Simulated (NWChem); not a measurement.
Run report: CH6Ge (charge +1), single-point calculation

- system: CH6Ge, charge +1, multiplicity 2
- method: HF/def2-SVPD, UHF (NWChem 7.3.0)

The geometry is that of the parent species in another charge or spin state. The geometry comes from this level: PBE0-D4/def2-TZVP.

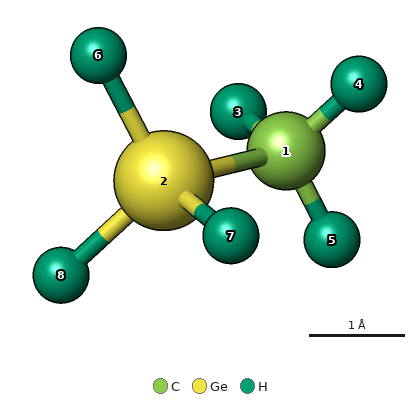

**Figure 1.** The input geometry (ball-and-stick view, seen at a tilt; atoms are numbered from 1 in the order of the input). Sticks mark near contacts. Bond lengths as drawn: C–Ge 1.95 Å, C–H 1.09 Å and Ge–H 1.54 Å.

Input
```python
from ase.io import read
from ase.calculators.nwchem import NWChem

molecule = read('ch6ge.xyz')

calc = NWChem(
    label='ch6ge',
    theory='scf',
    memory='2200 mb',
    basis='def2-SVPD',
    basispar='spherical bse',
    charge=1,
    scf={'nopen': '1', 'uhf': None, 'thresh': '1e-08', 'maxiter': '80'},
    task='energy',
)
molecule.calc = calc

e = molecule.get_potential_energy()
print(f"E = {e:.6f} eV")
```

File ch6ge.xyz
```
8
CH6Ge
C     -0.310900     0.190300    -0.971400
Ge     0.296900    -0.181900     0.846700
H     -1.380100     0.404200    -0.976500
H      0.218800     1.052200    -1.378400
H     -0.124600    -0.669400    -1.616000
H      0.030700     1.028200     1.760100
H      1.807100    -0.479600     0.857700
H     -0.445700    -1.401200     1.422100
```

File ch6ge.nwi
```
title "ch6ge"

permanent_dir ch6ge

scratch_dir ch6ge

start ch6ge

geometry units angstrom nocenter noautosym noautoz
  C  -3.1090000000000001e-01 1.9030000000000000e-01 -9.7140000000000004e-01
  Ge 2.9690000000000000e-01 -1.8190000000000001e-01 8.4670000000000001e-01
  H  -1.3801000000000001e+00 4.0420000000000000e-01 -9.7650000000000003e-01
  H  2.1879999999999999e-01 1.0522000000000000e+00 -1.3784000000000001e+00
  H  -1.2460000000000000e-01 -6.6940000000000000e-01 -1.6160000000000001e+00
  H  3.0700000000000002e-02 1.0282000000000000e+00 1.7601000000000000e+00
  H  1.8070999999999999e+00 -4.7960000000000003e-01 8.5770000000000002e-01
  H  -4.4569999999999999e-01 -1.4012000000000000e+00 1.4220999999999999e+00
end

charge 1

memory 2200 mb

basis spherical bse noprint
   * library def2-SVPD
end

scf
  nopen 1
  uhf
  thresh 1e-08
  maxiter 80
end

task scf energy
```

Hardware: 1 thread of Intel Xeon (Granite Rapids), 64 GiB of memory available, shared host.

Command:
```bash
export ASE_NWCHEM_COMMAND="nwchem PREFIX.nwi > PREFIX.nwo"
python run.py
```

The program's output
```
E = -57580.588728 eV
```

Results in brief

| quantity | value |
| --- | --- |
| outcome | converged |
| total energy | −2116.047623 hartree |
| basis functions | 106 |
| ⟨S²⟩ | 0.760 |
| wall time | 86 s |
| peak memory | 0.096 GiB |
